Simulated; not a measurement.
Nudged elastic band, with input and output: TaH₄ClO₃F₂ (part 2 of 2)

Continued. System: TaH₄ClO₃F₂. Method: RKS PBE0-D4/def2-SVP. It belongs to a series of runs on one base structure; here: band between the two ends.

Geometry of the input (Å):
```
Ta -0.0379  -0.1291  -0.2494
F  1.7171  -0.8507  -0.2028
F  0.4104  0.6685  1.4308
O  -0.2506  -0.5759  -2.0575
H  -0.2262  -0.4605  -3.0074
Cl -1.6041  1.6653  -0.4787
O  -1.0787  -1.4870  0.5068
H  -1.3335  -1.7227  1.4039
O  1.3100  1.6140  -0.9477
H  0.8661  2.4559  -0.7665
H  2.1562  1.6181  -0.4787
```

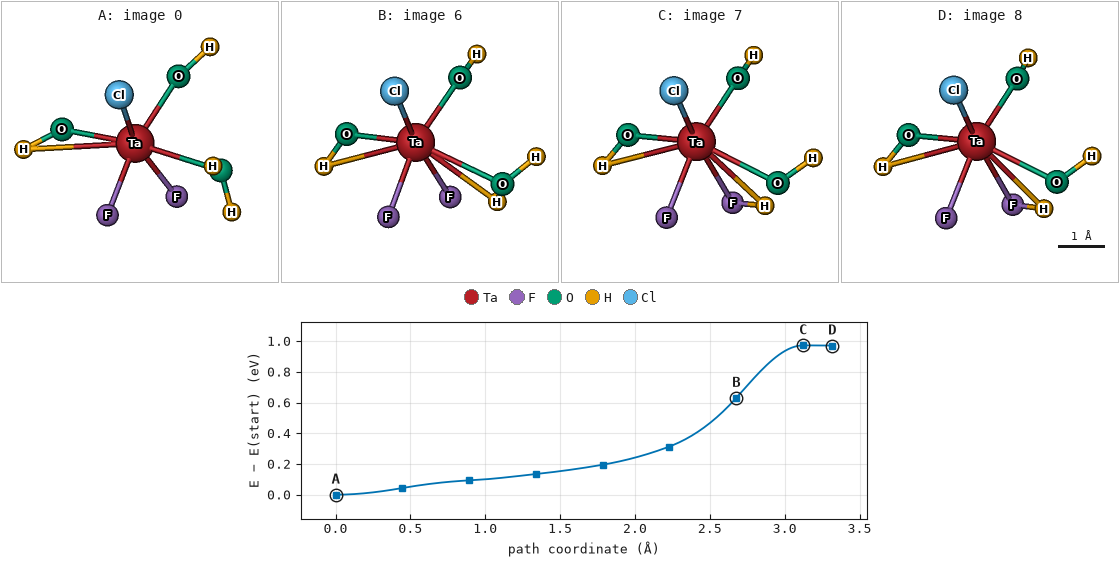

Images of the last band (counted from 0; ball-and-stick, seen at a tilt) above the energy along the path; the line is a cubic interpolation that uses the forces. The highest image is number 7, 0.972 eV above the start and 0.001 eV above the end (the climbing image); the end lies 0.971 eV above the start. The path is 3.32 Å long. The band converged in 24 iterations.

```
Total energy: -25693.67738895 eV, -944.2252282438 hartree
Atom 0 at    -0.331845     0.402853    -0.223935 Å, force    -0.002330    -0.003300     0.000714 eV/Å
Atom 1 at     1.772469    -0.493555    -0.106745 Å, force    -0.003489    -0.011968     0.002399 eV/Å
Atom 2 at     0.109709     0.797211     1.576349 Å, force     0.000333     0.001050    -0.000367 eV/Å
Atom 3 at    -0.307217    -0.073930    -2.046849 Å, force     0.003674    -0.002313     0.000738 eV/Å
Atom 4 at    -0.106161    -0.608547    -2.815364 Å, force    -0.002319     0.002368    -0.001913 eV/Å
Atom 5 at    -2.222117     1.713159    -0.295848 Å, force    -0.001497     0.000635    -0.000130 eV/Å
Atom 6 at    -0.881505    -1.307797     0.344029 Å, force    -0.000397     0.002330    -0.000552 eV/Å
Atom 7 at    -0.622838    -1.823763     1.114483 Å, force     0.001317    -0.002004     0.001012 eV/Å
Atom 8 at     1.240203     1.666077    -0.585737 Å, force     0.000442     0.006260     0.001349 eV/Å
Atom 9 at     1.341118     2.017507    -1.478357 Å, force     0.000155    -0.002392    -0.001496 eV/Å
Atom 10 at     1.936885     0.506785    -0.329326 Å, force     0.004111     0.009334    -0.001756 eV/Å
Dipole moment:     0.267266    -0.305190    -0.655936 e Å
this run last wrote the band of iteration 24 to [file]
```

**The last band as extended XYZ (Å, eV, eV/Å)**
```
11
Properties=species:S:1:pos:R:3:forces:R:3 image=0 energy=-25694.64914
Ta   -0.0379   -0.1291   -0.2494    0.0188  -0.0007   0.0150
F     1.7171   -0.8507   -0.2028   -0.0105   0.0010  -0.0083
F     0.4104    0.6685    1.4308   -0.0068   0.0035  -0.0043
O    -0.2506   -0.5759   -2.0575    0.0006   0.0040  -0.0122
H    -0.2262   -0.4605   -3.0074    0.0021  -0.0046   0.0075
Cl   -1.6041    1.6653   -0.4787    0.0005  -0.0015   0.0039
O    -1.0787   -1.4870    0.5068   -0.0061  -0.0007   0.0007
H    -1.3335   -1.7227    1.4039    0.0019   0.0005  -0.0015
O     1.3100    1.6140   -0.9477    0.0154   0.0046   0.0071
H     0.8661    2.4559   -0.7665    0.0010  -0.0069  -0.0004
H     2.1562    1.6181   -0.4787   -0.0169   0.0008  -0.0075
11
Properties=species:S:1:pos:R:3:forces:R:3 image=1 energy=-25694.60585
Ta   -0.0545   -0.0958   -0.2026    0.0040  -0.0206  -0.0175
F     1.7258   -0.7566   -0.1203   -0.0018  -0.0227  -0.0127
F     0.2465    0.5834    1.5568    0.0309   0.0323  -0.0377
O    -0.2320   -0.5385   -2.0161   -0.0200  -0.0352  -0.0090
H    -0.3222   -0.5203   -2.9673   -0.0010  -0.0009  -0.0118
Cl   -1.6211    1.6858   -0.4478    0.0116  -0.0021  -0.0199
O    -1.0789   -1.5256    0.4511   -0.0010   0.0059   0.0181
H    -1.2879   -1.7740    1.3573   -0.0082   0.0121   0.0168
O     1.3038    1.6231   -0.8724   -0.0026  -0.0395  -0.1037
H     1.0037    2.5381   -0.9181   -0.0158   0.0316   0.1140
H     2.2455    1.5765   -0.6680    0.0039   0.0390   0.0634
11
Properties=species:S:1:pos:R:3:forces:R:3 image=2 energy=-25694.55624
Ta   -0.0616   -0.0575   -0.1581    0.0072  -0.0117  -0.0004
F     1.7257   -0.7075   -0.0779    0.0082  -0.0070   0.0025
F     0.1737    0.5376    1.6334   -0.0041  -0.0074   0.0002
O    -0.1839   -0.4681   -1.9899    0.0087  -0.0186   0.0017
H    -0.3173   -0.5518   -2.9321   -0.0165  -0.0044  -0.0012
Cl   -1.6455    1.6971   -0.4235    0.0189  -0.0007  -0.0147
O    -1.0798   -1.5225    0.4318   -0.0005  -0.0035  -0.0018
H    -1.2762   -1.7803    1.3389   -0.0155   0.0163   0.0034
O     1.3128    1.7072   -0.6556    0.0028  -0.0088   0.0055
H     1.0431    2.4588   -1.1954   -0.0138   0.0272   0.0331
H     2.2376    1.4830   -0.8189    0.0047   0.0186  -0.0283
11
Properties=species:S:1:pos:R:3:forces:R:3 image=3 energy=-25694.51493
Ta   -0.1241    0.0000   -0.1449    0.0054  -0.0239  -0.0003
F     1.6652   -0.6742   -0.0703    0.0204  -0.0102   0.0001
F     0.1861    0.6078    1.6283    0.0003  -0.0231   0.0025
O    -0.2183   -0.3828   -1.9853    0.0318  -0.0396   0.0046
H    -0.2114   -0.5344   -2.9282   -0.0239   0.0076  -0.0046
Cl   -1.7431    1.7109   -0.3685    0.0289  -0.0013  -0.0118
O    -1.0957   -1.4909    0.4477    0.0046  -0.0002   0.0010
H    -1.2000   -1.8438    1.3373   -0.0490   0.0225   0.0131
O     1.3005    1.7433   -0.6531   -0.0048   0.0018   0.0047
H     1.1739    2.2848   -1.4407   -0.0267   0.0428   0.0255
H     2.1956    1.3753   -0.6696    0.0131   0.0235  -0.0349
11
Properties=species:S:1:pos:R:3:forces:R:3 image=4 energy=-25694.45423
Ta   -0.1893    0.0714   -0.1393    0.0345  -0.0375   0.0022
F     1.5949   -0.6475   -0.0493    0.0246  -0.0124   0.0057
F     0.1821    0.7396    1.5985    0.0143  -0.0319   0.0057
O    -0.2514   -0.3008   -1.9850    0.0158  -0.0498   0.0136
H    -0.1642   -0.5345   -2.9068   -0.0166   0.0243  -0.0210
Cl   -1.8754    1.7068   -0.3438    0.0557   0.0017  -0.0127
O    -1.0850   -1.4483    0.4823   -0.0222  -0.0251   0.0023
H    -1.0023   -1.9365    1.3072   -0.0916   0.0015   0.0374
O     1.2948    1.7581   -0.6769   -0.0095   0.0064  -0.0099
H     1.2918    2.1047   -1.5772   -0.0394   0.0383  -0.0030
H     2.1327    1.2828   -0.5570    0.0344   0.0845  -0.0203
11
Properties=species:S:1:pos:R:3:forces:R:3 image=5 energy=-25694.33563
Ta   -0.2551    0.1676   -0.1545    0.0294  -0.1117   0.0320
F     1.5252   -0.6292   -0.0545   -0.0570  -0.0630   0.0241
F     0.1425    0.8187    1.5833    0.0259  -0.0246   0.0052
O    -0.2867   -0.1779   -2.0105    0.0140  -0.0592   0.0202
H    -0.1202   -0.5886   -2.8575    0.0000   0.0356  -0.0406
Cl   -2.0050    1.7258   -0.3253    0.1135   0.0008  -0.0068
O    -1.0689   -1.3984    0.4589   -0.0923  -0.0486   0.0472
H    -0.8022   -1.9182    1.2246   -0.1227  -0.0757   0.0429
O     1.3418    1.7233   -0.6467   -0.0173   0.0650  -0.0314
H     1.4053    2.0048   -1.5673   -0.0133   0.0407  -0.0462
H     2.0521    1.0681   -0.4978    0.1199   0.2408  -0.0465
11
Properties=species:S:1:pos:R:3:forces:R:3 image=6 energy=-25694.01936
Ta   -0.2922    0.2814   -0.1912    0.1136  -0.3501   0.1066
F     1.5873   -0.5580   -0.0765   -0.4989  -0.1623   0.0325
F     0.0942    0.8288    1.5815   -0.0120   0.0340   0.0306
O    -0.2875   -0.0913   -2.0431    0.0280  -0.0112   0.0091
H    -0.0918   -0.6142   -2.8211    0.0088   0.0403  -0.0326
Cl   -2.1379    1.7118   -0.3252    0.2137  -0.0513   0.0050
O    -0.9671   -1.3550    0.3840   -0.2030  -0.1781   0.0891
H    -0.6694   -1.8539    1.1513   -0.0582  -0.1389   0.0678
O     1.3511    1.6620   -0.5853    0.2825   0.0125   0.0195
H     1.4230    1.9753   -1.4952    0.1779  -0.0712  -0.0255
H     1.9191    0.8092   -0.4265   -0.0522   0.8764  -0.3020
11
Properties=species:S:1:pos:R:3:forces:R:3 image=7 energy=-25693.67734
Ta   -0.3318    0.4029   -0.2239   -0.0023  -0.0033   0.0007
F     1.7725   -0.4936   -0.1067   -0.0035  -0.0120   0.0024
F     0.1097    0.7972    1.5763    0.0003   0.0010  -0.0004
O    -0.3072   -0.0739   -2.0468    0.0037  -0.0023   0.0007
H    -0.1062   -0.6085   -2.8154   -0.0023   0.0024  -0.0019
Cl   -2.2221    1.7132   -0.2958   -0.0015   0.0006  -0.0001
O    -0.8815   -1.3078    0.3440   -0.0004   0.0023  -0.0006
H    -0.6228   -1.8238    1.1145    0.0013  -0.0020   0.0010
O     1.2402    1.6661   -0.5857    0.0004   0.0063   0.0013
H     1.3411    2.0175   -1.4784    0.0002  -0.0024  -0.0015
H     1.9369    0.5068   -0.3293    0.0041   0.0093  -0.0018
11
Properties=species:S:1:pos:R:3:forces:R:3 image=8 energy=-25693.67841
Ta   -0.3468    0.4393   -0.2361   -0.0154  -0.0191   0.0244
F     1.8241   -0.4980   -0.1218   -0.0069   0.0000  -0.0159
F     0.1257    0.7474    1.5757   -0.0142   0.0079  -0.0289
O    -0.3067   -0.0532   -2.0578    0.0084  -0.0094   0.0047
H    -0.1048   -0.6842   -2.7506   -0.0079   0.0111   0.0045
Cl   -2.2532    1.7211   -0.2823    0.0030  -0.0090   0.0030
O    -0.8645   -1.3013    0.2988    0.0090   0.0234  -0.0067
H    -0.6014   -1.7945    1.0827    0.0010  -0.0019   0.0049
O     1.1854    1.7033   -0.5792    0.0075  -0.0111  -0.0233
H     1.2738    2.0554   -1.4739    0.0061   0.0018   0.0255
H     1.9970    0.4609   -0.3028    0.0094   0.0062   0.0078
```

**Results in brief**

| quantity | value |
| --- | --- |
| outcome | converged |
| highest image above the start | 0.972 eV |
| highest image above the end | 0.001 eV |
| hardware | 4 threads of Arm Neoverse V2, 24 GiB of memory available, shared host |
| wall time | 7.9 min (CPU time 30 min) |
| peak memory | 0.43 GiB |

**Notes**

Whether the highest image is a saddle point, and of what order, was not checked.
